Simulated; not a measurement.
# Simulated STM of V(100)-(3x1)-As, hollow site, part 2 of 3

Wanted: filled- and empty-state images of V(100)-(3x1)-As, hollow site.

Plane-wave DFT, LDA, built-in PAW (the session's first sound run).

So far, work function, upper face (eV): step 2 (relaxation) 4.66.

## (3) Band densities for the images

This step: plane-wave DFT, LDA, built-in PAW; Tersoff-Hamann images.

In the Tersoff-Hamann model the current follows the density of the states between the Fermi level and the bias, at the tip's place. That density is a faint tail, so the mesh is dense, empty bands are added and converged tightly, and narrow windows give the spectrum.

The input, input.yaml:

```yaml
crystal:
  lattice:
    - [9.06, 0.0, 0.0]
    - [0.0, 3.02, 0.0]
    - [0.0, 0.0, 24.8103491181]
  atoms:
    - { symbol: V, position: [1.7e-09, 0.0, 0.3425989679] }
    - { symbol: V, position: [0.3333333317, 0.0, 0.3425989679] }
    - { symbol: V, position: [0.6666666667, 0.0, 0.3425989679] }
    - { symbol: V, position: [0.1666666667, 0.5, 0.4034606669] }
    - { symbol: V, position: [0.5000000017, 0.5, 0.4034606669] }
    - { symbol: V, position: [0.8333333317, 0.5, 0.4034606669] }
    - { symbol: V, position: [-1.85959e-05, 0.0, 0.459250198] }
    - { symbol: V, position: [0.3333519292, 0.0, 0.459250198] }
    - { symbol: V, position: [0.6666666667, 0.0, 0.4590092553] }
    - { symbol: V, position: [0.1666666667, 0.5, 0.5174609477] }
    - { symbol: V, position: [0.5015356268, 0.5, 0.5183722773] }
    - { symbol: V, position: [0.8317977065, 0.5, 0.5183722773] }
    - { symbol: V, position: [-0.006560198, 0.0, 0.57225756] }
    - { symbol: V, position: [0.3398935313, 0.0, 0.57225756] }
    - { symbol: V, position: [0.6666666667, 0.0, 0.5659164357] }
    - { symbol: As, position: [0.1666666667, 0.5, 0.6210029255] }
kpoints:
  mp_grid: { grid: [8, 20, 1] }
hamiltonian:
  xc: lda
scf:
  occupations: { method: fermi_dirac, width: 0.05 }
  convergence: { dr2_threshold: 1.0e-09 }
  n_extra_bands: 31
efield:
  axis: 3
  dipole_correction: true
  ramp_position: 0.97
  ramp_width: 0.06
output:
  band_densities:
    - { e_range: [-0.3, 0] }
    - { e_range: [-1.0, 0] }
    - { e_range: [-2.0, 0] }
    - { e_range: [0, 0.3] }
    - { e_range: [0, 1.0] }
    - { e_range: [0, 2.0] }
    - { e_range: [-2.0, -1.8] }
    - { e_range: [-1.8, -1.6] }
    - { e_range: [-1.6, -1.4] }
    - { e_range: [-1.4, -1.2] }
    - { e_range: [-1.2, -1.0] }
    - { e_range: [-1.0, -0.8] }
    - { e_range: [-0.8, -0.6] }
    - { e_range: [-0.6, -0.4] }
    - { e_range: [-0.4, -0.2] }
    - { e_range: [-0.2, 0.0] }
    - { e_range: [0.0, 0.2] }
    - { e_range: [0.2, 0.4] }
    - { e_range: [0.4, 0.6] }
    - { e_range: [0.6, 0.8] }
    - { e_range: [0.8, 1.0] }
    - { e_range: [1.0, 1.2] }
    - { e_range: [1.2, 1.4] }
    - { e_range: [1.4, 1.6] }
    - { e_range: [1.6, 1.8] }
    - { e_range: [1.8, 2.0] }
  band_residual_tolerance: 0.0001
  dos: { projected: true, e_range: [-5, 4] }
  write_potential: true
  write_density: true
  volumetric_format: npy
```

Command:

```console
dft run input.yaml --threads 4 --pin off --max-ram 12288MiB --backend cpu --events-out ev --progress --plain --runs-dir out
```

Numbers of over 12 decimals in the logs are rounded to 6 here.

What it wrote:

```text
[...]
Crystal: 16 atoms, lattice volume = 678.841 Å³
Basis set: ecut = 420 eV, 13203 PW (Γ)
Bands: 136, of which v1, the nominal top of the filled ones, is band 105 counted from 1 (104 counted from 0)
Symmetry: 4 space group operations
[...]
k-points: 55 of 160
[...]
SCF iter   1: F=—  HF=-47672.649308 eV  |F-HF|=—  |Δ(HF+E_count)|=         —  Δρ=1.23e-2  dr2=2.30e0  ethr=1.77e-3  p=-0.086 e·Å  D=-2.30e-2 V/Å  ΔV_dip=0.57 eV  dr2_dipole=3.60e-2  V_vac-E_F(+/−)=4.64/4.07 eV  ⟨swp⟩=9.5  Hψ=33820  notcnv=0  defer=85
[...]
SCF iter  12: F=-47672.525269 eV  HF=-47672.525269 eV  |F-HF|=5.46e-10  |Δ(HF+E_count)|=   2.26e-9  Δρ=2.46e-7  dr2=7.91e-10  ethr=1.00e-12  p=-0.087 e·Å  D=-2.33e-2 V/Å  ΔV_dip=0.58 eV  dr2_dipole=7.60e-12  V_vac-E_F(+/−)=4.68/4.10 eV  ⟨swp⟩=16.0  Hψ=30466  notcnv=0
SCF 1 converged in 12 iterations: F = -47672.525269 eV  dr2 = 7.91e-10
[...]
NSCF: frozen V_eff on 55 k-points
efield: sawtooth ramp at fractional position 0.9700 (kept from the solve that this one continues, or follows in the run), width 0.0600; the density the first Hamiltonian is built on has a dipole p = -0.087 e·Å; the dipole correction subtracts the counter field D = -2.33e-2 V/Å, which shifts the + side's vacuum level by +0.58 eV against the − side's; the planar-averaged density in the ramp window peaks in size at 1.4e-6 e/Å³
[...]
SCF converged after 12 iterations
Free energy (F): -47672.525269 eV
[...]
Internal energy: -47672.368288 eV  (E = F + TS)
E sigma→0 (E₀):  -47672.446779 eV
Entropy (-TS):   -0.156981 eV (-9.811 meV/atom)
Fermi energy:    2.330990 eV
Dipole field:    D = -0.023277 V/Å  (p = -0.087325 e·Å, saw-weighted, corrected)
Work function:   Φ+ = 4.6755 eV   Φ− = 4.0980 eV
[...]
--- Band table (eV; the first three rows and the last of 55) ---
  k-point 0: bands = [... 101 lower, 2.3523, 2.4087, 2.4180, 2.5505, 2.5719, 2.5879, 2.7517, 2.7523, ... 27 higher]
  k-point 1: bands = [... 101 lower, 2.3278, 2.3511, 2.3912, 2.5196, 2.5703, 2.5787, 2.6274, 2.6873, ... 27 higher]
  k-point 2: bands = [... 101 lower, 2.2504, 2.3070, 2.3301, 2.3435, 2.4606, 2.4635, 2.6165, 2.6345, ... 27 higher]
  k-point 54: bands = [... 101 lower, 2.1778, 2.1831, 2.2638, 2.3051, 2.4461, 2.5034, 2.7127, 2.8731, ... 27 higher]
--- Band densities, each state counted as filled ---
  window                                       electrons  max residual (eV)  cut levels
  e_range: [-0.3, 0]                            6.775000             2.8e-6           0
  e_range: [-1, 0]                             26.600000             2.8e-6           0
  e_range: [-2, 0]                             48.775000             2.8e-6           0
  e_range: [0, 0.3]                             6.362500             1.4e-5           0
  e_range: [0, 1]                              21.137500             4.9e-5           0
  e_range: [0, 2]                              44.175000             6.7e-6           0
  e_range: [-2, -1.8]                           3.212500             2.0e-6           0
  e_range: [-1.8, -1.6]                         3.112500             2.1e-6           0
  e_range: [-1.6, -1.4]                         4.962500             2.3e-6           0
  e_range: [-1.4, -1.2]                         5.212500             2.2e-6           0
  e_range: [-1.2, -1]                           5.675000             2.5e-6           0
  e_range: [-1, -0.8]                           6.850000             2.4e-6           0
  e_range: [-0.8, -0.6]                         5.400000             2.5e-6           0
  e_range: [-0.6, -0.4]                         4.837500             2.5e-6           0
  e_range: [-0.4, -0.2]                         5.387500             2.5e-6           0
  e_range: [-0.2, 0]                            4.125000             2.8e-6           0
  e_range: [0, 0.2]                             3.700000             1.4e-5           0
  e_range: [0.2, 0.4]                           4.950000             1.3e-5           0
  e_range: [0.4, 0.6]                           4.637500             3.8e-5           0
  e_range: [0.6, 0.8]                           4.812500             4.9e-5           0
  e_range: [0.8, 1]                             3.037500             4.3e-5           0
  e_range: [1, 1.2]                             3.625000             4.2e-5           0
  e_range: [1.2, 1.4]                           4.875000             3.5e-5           0
  e_range: [1.4, 1.6]                           5.800000             3.3e-5           0
  e_range: [1.6, 1.8]                           4.325000             1.7e-5           0
  e_range: [1.8, 2]                             4.412500             6.7e-6           0
```

Elapsed: 7.6 min, on 4 threads of Arm Neoverse V2, shared host; peak memory 5.6 GiB.

Numbers from this step:

```yaml
energy_at_zero_smearing: -47672.4468 eV
work_function_upper_face: 4.675 eV
work_function_lower_face: 4.098 eV
dipole_along_the_normal: -0.08732 e·Å
decay_constant_at_minus_0p3_v: 1.237 Å⁻¹
decay_constant_at_minus_1_v: 1.252 Å⁻¹
decay_constant_at_minus_2_v: 1.295 Å⁻¹
decay_constant_at_plus_0p3_v: 1.200 Å⁻¹
decay_constant_at_plus_1_v: 1.145 Å⁻¹
decay_constant_at_plus_2_v: 1.081 Å⁻¹
step_between_the_vacuum_levels: 0.5775 eV
```

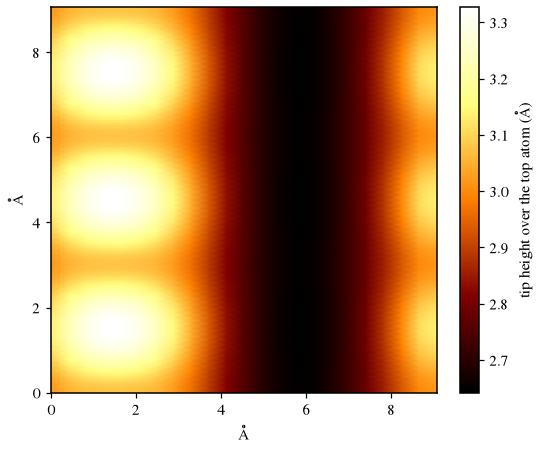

Tip height over the top atom over a1 and a2. Constant current at the density 5.351e-05 e/Å^3, sample bias -1 V. The cell is repeated, with its origin at the lower left corner.

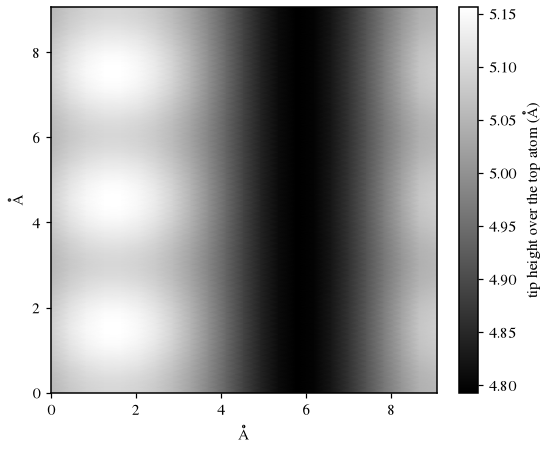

Tip height over the top atom over a1 and a2. Constant current at the density 3.587e-07 e/Å^3, sample bias -1 V. The cell is repeated, with its origin at the lower left corner.

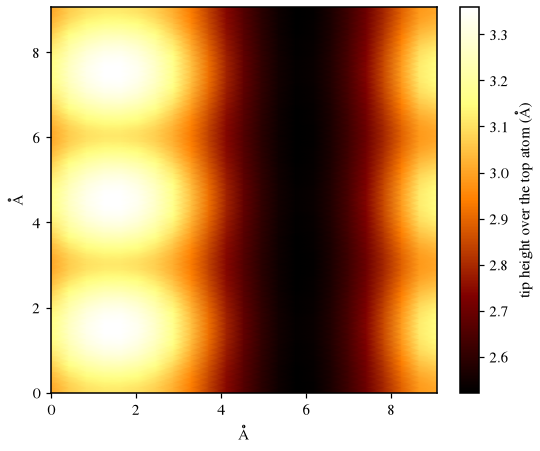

Tip height over the top atom over a1 and a2. Constant current at the density 9.100e-05 e/Å^3, sample bias -2 V. The cell is repeated, with its origin at the lower left corner.

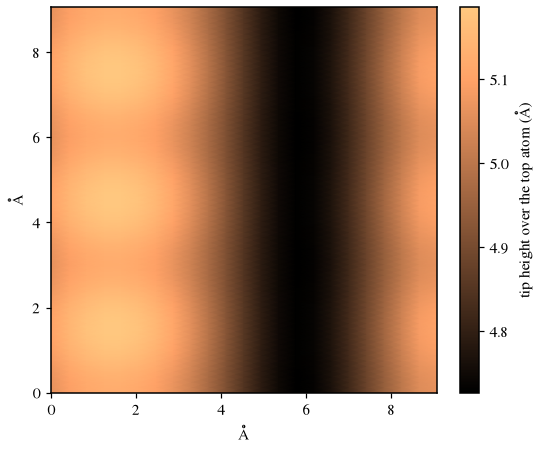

Tip height over the top atom over a1 and a2. Constant current at the density 5.134e-07 e/Å^3, sample bias -2 V. The cell is repeated, with its origin at the lower left corner.

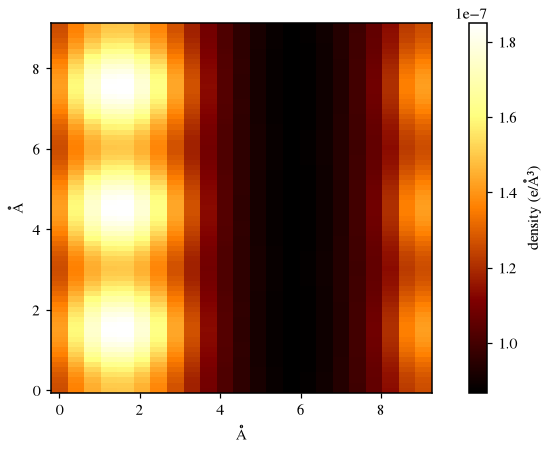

Density over a1 and a2. Constant height 5 Å over the top atom, sample bias -0.3 V. The cell is repeated, with its origin at the lower left corner.

The local density of states 4 A over the top atom by energy, zero at the Fermi level; values in e/(Å³ eV):

| energy (eV) | mean over the cell | over As (atom 16) | over V (atom 13) |
| --- | --- | --- | --- |
| -1.90 | 1.6e-6 | 6.1e-6 | 1.2e-6 |
| -1.70 | 2.6e-6 | 6.8e-6 | 3.1e-6 |
| -1.50 | 1.9e-6 | 5.6e-6 | 2.0e-6 |
| -1.30 | 2.9e-6 | 7.5e-6 | 3.2e-6 |
| -1.10 | 2.9e-6 | 4.2e-6 | 4.2e-6 |
| -0.90 | 4.3e-6 | 6.2e-6 | 6.1e-6 |
| -0.70 | 4.4e-6 | 9.3e-6 | 4.8e-6 |
| -0.50 | 4.0e-6 | 7.8e-6 | 4.4e-6 |
| -0.30 | 4.5e-6 | 7.9e-6 | 4.6e-6 |
| -0.10 | 4.7e-6 | 9.7e-6 | 4.6e-6 |
| 0.10 | 3.0e-6 | 6.9e-6 | 3.2e-6 |
| 0.30 | 6.4e-6 | 6.6e-6 | 6.2e-6 |
| 0.50 | 7.7e-6 | 9.8e-6 | 8.1e-6 |
| 0.70 | 1.8e-5 | 4.3e-5 | 2.1e-5 |
| 0.90 | 1.1e-5 | 2.3e-5 | 8.9e-6 |
| 1.10 | 1.6e-5 | 2.4e-5 | 1.3e-5 |
| 1.30 | 2.2e-5 | 4.1e-5 | 1.9e-5 |
| 1.50 | 1.9e-5 | 2.6e-5 | 1.9e-5 |
| 1.70 | 2.2e-5 | 5.3e-5 | 2.4e-5 |
| 1.90 | 2.2e-5 | 5.1e-5 | 2.6e-5 |

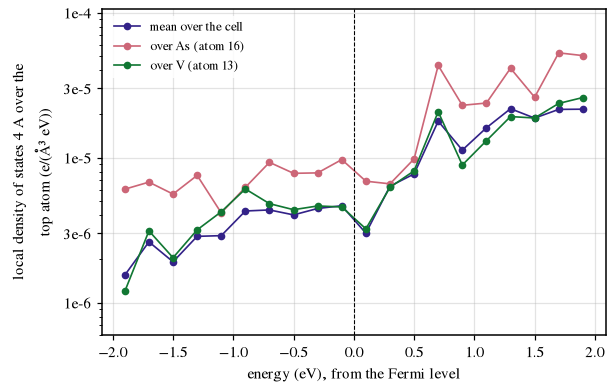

Local density of states 4 A over the top atom against energy.

States from 0 to 1 eV. Planar mean of the window's density against height over the top atom:

| height over the top atom (Å) | planar mean of the window's density (e/Å³) |
| --- | --- |
| 1.50 | 0.00250 |
| 1.75 | 0.00148 |
| 2.00 | 8.6e-4 |
| 2.25 | 5.0e-4 |
| 2.50 | 2.8e-4 |
| 2.75 | 1.6e-4 |
| 3.00 | 9.1e-5 |
| 3.25 | 5.2e-5 |
| 3.50 | 2.9e-5 |
| 3.75 | 1.6e-5 |
| 4.00 | 9.2e-6 |
| 4.25 | 5.2e-6 |
| 4.50 | 2.9e-6 |
| 4.75 | 1.7e-6 |
| 5.00 | 9.4e-7 |
| 5.25 | 5.3e-7 |
| 5.50 | 3.0e-7 |
| 5.75 | 1.7e-7 |
| 6.00 | 9.6e-8 |
| 6.25 | 5.5e-8 |
| 6.50 | 3.1e-8 |
| 6.75 | 1.8e-8 |
| 7.00 | 1.0e-8 |
| 7.25 | 5.8e-9 |

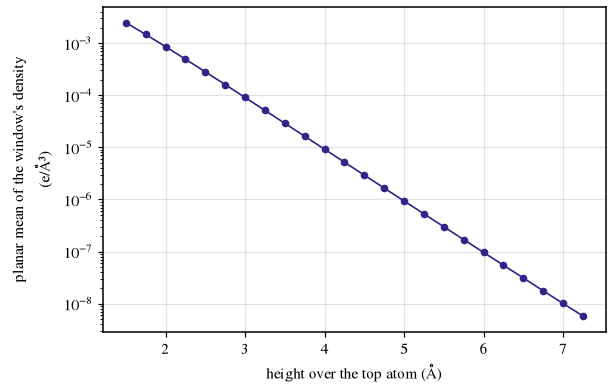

Planar mean of the window's density against height over the top atom.

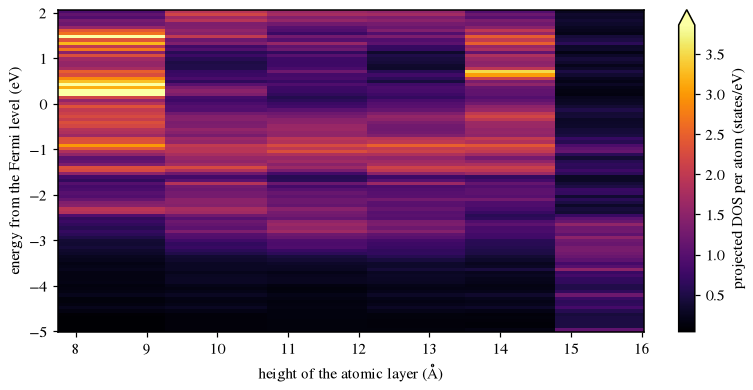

Projected DOS per atom over height of the atomic layer and energy from the Fermi level. Layers: V3 V3 V3 V3 V3 As from below.

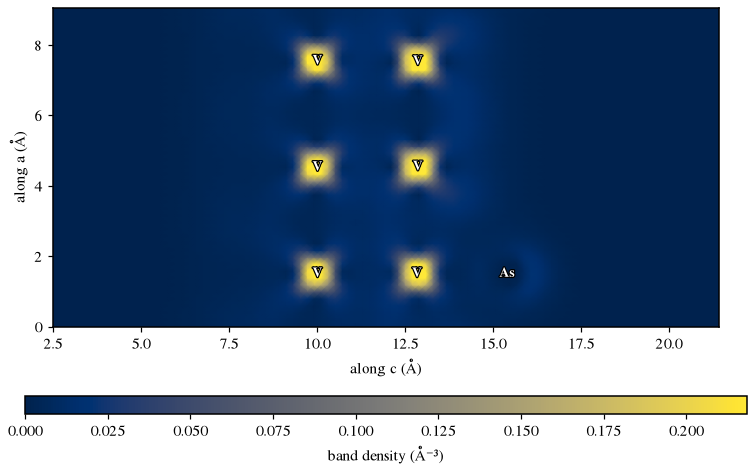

Band density in the ca plane at fractional y = 0.500, with atoms of V and As within 0.2 Å of it. The far vacuum is left out of the map.

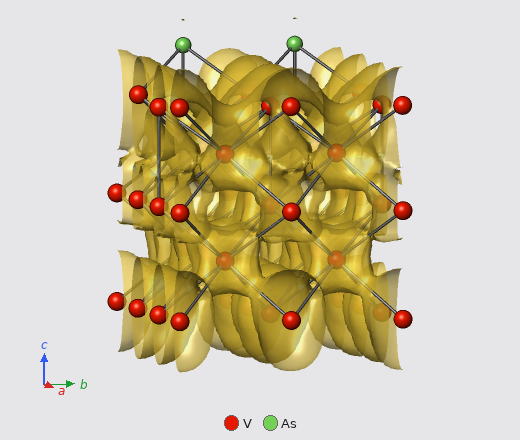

Surface of band density = 0.02 Å⁻³, which holds about 70 % of the integral of its size. 1×2×1 cells are drawn.

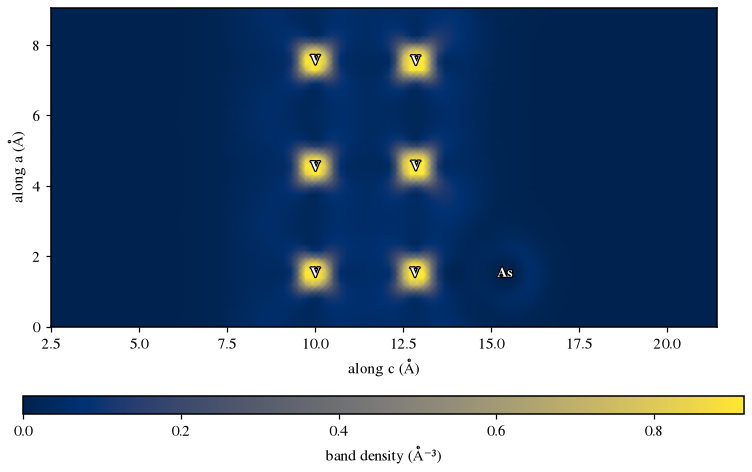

Band density in the ca plane at fractional y = 0.500, with atoms of V and As within 0.2 Å of it. The far vacuum is left out of the map.

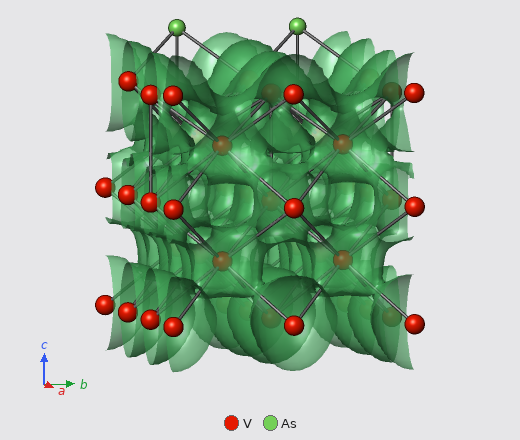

Surface of band density = 0.081 Å⁻³, which holds about 70 % of the integral of its size. 1×2×1 cells are drawn.

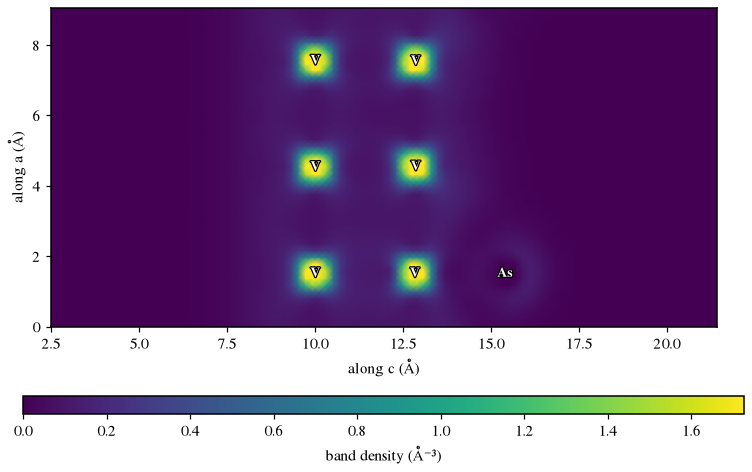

Band density in the ca plane at fractional y = 0.500, with atoms of V and As within 0.2 Å of it. The far vacuum is left out of the map.

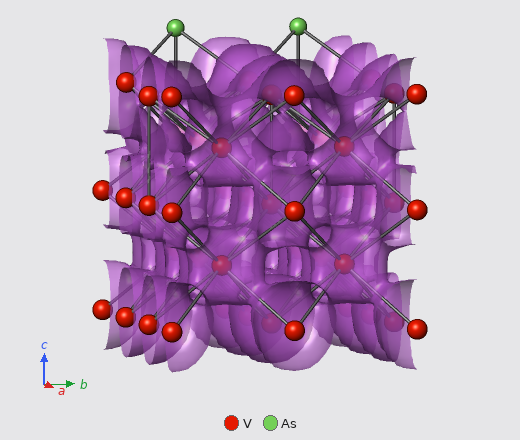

Surface of band density = 0.15 Å⁻³, which holds about 70 % of the integral of its size. 1×2×1 cells are drawn.

By hand: a state at energy E under a flat barrier decays with κ = 0.512 √(barrier in eV) Å⁻¹. For the window at +0.3 V the mean barrier is 4.68 − (+0.15) = 4.53 eV, so κ = 1.09 Å⁻¹ for states at the zone centre; the fit gives 1.20 Å⁻¹. It is larger, as for states with momentum along the surface, which decay faster.

Over the biases and setpoints the corrugation runs from 0.30 to 0.84 Å.

(Continued in part 3 of 3.)

[Logs are printed without paths, hosts, clocks, repeated set-up lines and the standing remarks that a program may print on its own settings, such as how far it seeks lower states.]

[Hosts, paths, dates, database ids (printed as entryN), source tags and the programs' standing remarks are cut or masked in the printed files.]
